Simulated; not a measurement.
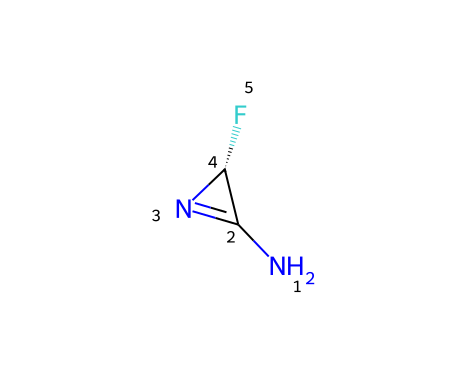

Skeletal drawing with numbered atoms; wedges and dashes mark any stereocentres. The configuration is that of a computed structure (PBE-D4/def2-SVP).

Question: Assign CIP descriptors.

Answer: C4: R.

Time and hardware: the calculation behind this (8 atoms in its input) took 11 s (wall time) on 2 threads of Arm Neoverse V1. The host was shared, so the time is rough. The program was a development build.
